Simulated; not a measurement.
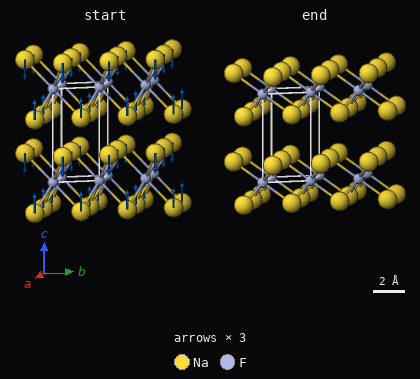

The structure of solid Na$_{2}$F (a generated structure, set up in P-3m1) (coarse preliminary run) before (left) and after (right) a relaxation, at one scale. The blue arrows give the displacements (the part carried along by the change of the cell is left out), 3 times their true length.

The picture is a ball-and-stick view of the cell of the calculation, repeated 1 × 2 × 1 with one cell outlined, seen slightly off an axis.

Theory: DFT PBEsol, scalar-relativistic, plane waves, PAW. Settings: plane-wave cutoff 420 eV; k-point mesh 9 × 9 × 4; occupations gaussian; smearing width 0.1 eV; no spin polarisation; cell and atoms relaxed; force threshold 0.05 eV/Å; at most 80 steps.

Describe what moved and what it gained.

Answer. The largest moves relative to the cell, 0.46 Å, are those of Na atoms. F stays in place. Cell: a = b 3.266 → 3.382 Å (+3.6 %), c 6.239 → 5.902 Å (−5.4 %). Volume +1.5 %. Some distances before and after: Na–Na 4.246 → 3.318 Å, Na–Na 3.079 → 3.765 Å, F–Na 2.678 → 2.369 Å, Na–Na 3.266 → 3.382 Å. Among the angles between lasting bonds that change: Na–F–Na 104.9° → 88.9°, F–Na–F 75.1° → 91.1°, Na–F–Na 75.1° → 91.1°. The space group stays P-3m1 (No. 164). After 5 accepted moves (7 points after the start) the energy has fallen by 373 meV per atom. The largest force component goes from 2.2 to 0.0018 eV/Å. The pressure goes from −0.86 to 0.09 GPa. At 2 points the geometry stayed and the basis and grid were re-selected for the new cell (energy shift of 0.7 meV per atom at most each time). The run took of the order of 16 core-seconds on a shared host.
